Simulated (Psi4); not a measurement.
# HF/def2-TZVPP (density fitting, core potential, dipole perturbation λ (added as +λ·μ, a field of −λ) (0.001, 0, 0) a.u.) run of CHAgO (Ag(CO)H)

What is the electrostatic solvation energy at fixed shape (ddCOSMO, toluene) of CHAgO (Ag(CO)H) at HF/def2-TZVPP (density fitting, core potential, dipole perturbation λ (added as +λ·μ, a field of −λ) (0.001, 0, 0) a.u.)? 

The results are computed with Psi4 1.11.

4 further runs of the same task are left out: 1 that didn't finish, 3 set aside as unsound or not needed.

### Step 1. Starting point

CHAgO has 4 atoms, charge 0, and is taken as a singlet. SMILES: `[H][Ag]<-[C-]#[O+]`. Geometry: a GFN2-xTB relaxation, a rough one for these elements and not checked as a minimum.

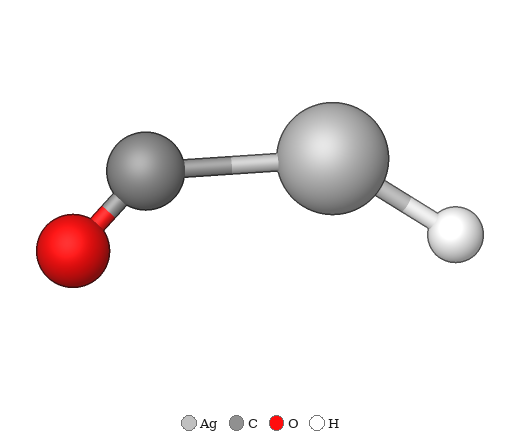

The structure, seen from a chosen angle (silver light grey, carbon grey, oxygen red, hydrogen white).

### Step 2. The energy in a field at HF/def2-TZVPP (density fitting, core potential, dipole perturbation λ (added as +λ·μ, a field of −λ) (0.001, 0, 0) a.u.)

File chago.xyz:

```xyz
4
CHAgO
Ag    -0.160850     0.606380    -0.747860
C     -0.054510     0.130900     1.177690
O      0.263910    -0.780880     1.776390
H     -0.048550     0.043600    -2.206220
```

File calc.py:

```python
import psi4

psi4.set_memory('1600 MB')
psi4.set_num_threads(1)
psi4.set_output_file('run.log', False)

with open('chago.xyz') as f:
    atoms = ''.join(f.readlines()[2:])
m = psi4.geometry('0 1\n' + atoms + 'symmetry c1\nno_reorient\nno_com')

psi4.set_options(dict(reference='rhf', scf_type='disk_df', perturb_h=True, perturb_with='dipole', perturb_dipole=[0.001, 0.0, 0.0]))

e_tot, wfn = psi4.energy('hf/def2-TZVPP', molecule=m, return_wfn=True)
print(f'hf/def2-TZVPP energy: {e_tot:.10f} Eh')
```

Command:

```sh
$ python calc.py
```

run.log (excerpt; [...] marks lines left out):

```text
[...]
    !!!  WARNING: ECP capability is in beta. Please check occupations closely.  !!!
[...]
  Running in c1 symmetry.
[...]
  Nuclear repulsion =   88.741383193210126
[...]
  Multiplicity = 1
[...]
  Nalpha       = 17
  Nbeta        = 17
[...]
    Number of basis functions: 132
[...]
   @DF-RHF iter   1:  -259.37721739714095   -8.61888e-01   2.44980e-03 DIIS/ADIIS
[...]
   @DF-RHF iter   9:  -259.42771976203704   -6.43847e-08   4.02521e-07 DIIS
[...]
    Orbital Energies [Eh]
    ---------------------
    Doubly Occupied:
       1A    -20.706028     2A    -11.419086     3A     -4.376525
       4A     -2.831711     5A     -2.823955     6A     -2.822973
       7A     -1.555607     8A     -0.850863     9A     -0.713092
      10A     -0.680218    11A     -0.674801    12A     -0.563259
      13A     -0.544456    14A     -0.543704    15A     -0.543555
      16A     -0.490749    17A     -0.334912
[...]
  @DF-RHF Final Energy:  -259.42771976203704
   => Energetics <=
    Nuclear Repulsion Energy =             88.7413831932101260
    One-Electron Energy =                -591.3871453115365284
    Two-Electron Energy =                 243.2180423562893168
    Total Energy =                       -259.4277197620370998
[...]
 Multipole Moments:
 ------------------------------------------------------------------------------------
     Multipole            Electronic (a.u.)      Nuclear  (a.u.)        Total (a.u.)
 ------------------------------------------------------------------------------------
 L = 1.  Multiply by 2.5417464519 to convert [e a0] to [Debye]
 Dipole X            :          2.3171728           -2.4953456           -0.1781727
 Dipole Y            :        -10.9153302           11.5333387            0.6180085
 Dipole Z            :         -7.7057917            9.1872815            1.4814899
 Magnitude           :                                                    1.6150827
[...]
```

The script printed:

```text
hf/def2-TZVPP energy: -259.4277197620 Eh
```

Wall time 4.5 s (1 thread of Intel Xeon Platinum 8488C (Sapphire Rapids), shared host); peak memory 0.28 GiB.

### Step 3. The energy in a field at HF/def2-TZVPP (density fitting, core potential, ddCOSMO toluene, dipole perturbation λ (added as +λ·μ, a field of −λ) (0.001, 0, 0) a.u.)

File job.inp:

```
memory 1600 MB

molecule mol {
  Ag    -0.160850     0.606380    -0.747860
  C     -0.054510     0.130900     1.177690
  O      0.263910    -0.780880     1.776390
  H     -0.048550     0.043600    -2.206220
  symmetry c1
  no_reorient
  no_com
}

set basis def2-TZVPP
set reference rhf
set scf_type disk_df
set perturb_h true
set perturb_with dipole
set perturb_dipole [0.001, 0.0, 0.0]
set ddx true
set ddx_model cosmo
set ddx_solvent toluene
set ddx_radii_set uff

E, wfn = energy("hf", return_wfn=True)
print_variables()
```

Command:

```sh
$ psi4 -i job.inp -o job.out -n 1
```

job.out (excerpt; [...] marks lines left out):

```text
[...]
    !!!  WARNING: ECP capability is in beta. Please check occupations closely.  !!!
[...]
  Running in c1 symmetry.
[...]
  Nuclear repulsion =   88.741383193210126
[...]
  Multiplicity = 1
[...]
  Nalpha       = 17
  Nbeta        = 17
[...]
    Number of basis functions: 132
[...]
   @DF-RHF iter   1:  -259.39480408555767   -8.79405e-01   2.30641e-03 ADIIS/DIIS
[...]
   @DF-RHF iter   9:  -259.43871918467096   -1.01652e-07   4.51364e-07 DIIS
[...]
    Orbital Energies [Eh]
    ---------------------
    Doubly Occupied:
       1A    -20.695275     2A    -11.408335     3A     -4.366791
       4A     -2.823029     5A     -2.814732     6A     -2.813658
       7A     -1.544945     8A     -0.840772     9A     -0.702832
      10A     -0.669520    11A     -0.663788    12A     -0.558086
      13A     -0.535892    14A     -0.534288    15A     -0.534213
      16A     -0.481659    17A     -0.342527
[...]
  @DF-RHF Final Energy:  -259.43871918467096
   => Energetics <=
    Nuclear Repulsion Energy =             88.7413831932101260
    One-Electron Energy =                -591.2278662159494615
    Two-Electron Energy =                 243.0611115591288183
    DD Solvation Energy =                 -0.0133477210604761
    Total Energy =                       -259.4387191846710152
[...]
 Multipole Moments:
 ------------------------------------------------------------------------------------
     Multipole            Electronic (a.u.)      Nuclear  (a.u.)        Total (a.u.)
 ------------------------------------------------------------------------------------
 L = 1.  Multiply by 2.5417464519 to convert [e a0] to [Debye]
 Dipole X            :          2.2651851           -2.4953456           -0.2301605
 Dipole Y            :        -10.7259239           11.5333387            0.8074148
 Dipole Z            :         -7.4002327            9.1872815            1.7870488
 Magnitude           :                                                    1.9744458
[...]
```

Run time: 9.9 s. Hardware: 1 thread of Intel Xeon Platinum 8488C (Sapphire Rapids), shared host; peak memory 0.29 GiB.

### Step 4. Summary of results

Level: HF/def2-TZVPP (density fitting, core potential, dipole perturbation λ (added as +λ·μ, a field of −λ) (0.001, 0, 0) a.u.).

```
                                        quantity          value
                         gas phase: total energy  -259.42772 Eh
                        gas phase: dipole moment         4.11 D
                        gas phase: HOMO–LUMO gap       10.29 eV
                  ddCOSMO, toluene: total energy  -259.43872 Eh
                 ddCOSMO, toluene: dipole moment         5.02 D
                 ddCOSMO, toluene: HOMO–LUMO gap       10.98 eV
    ddCOSMO, toluene: solvent term in the energy   -35.0 kJ/mol
energy change from gas to solvent at fixed shape      -0.299 eV
```

What this shows: The solvent model (ddCOSMO, toluene) lowers the energy by 0.30 eV (−6.9 kcal/mol) at the same shape. It holds the electrostatic part alone, without cavity or dispersion terms.
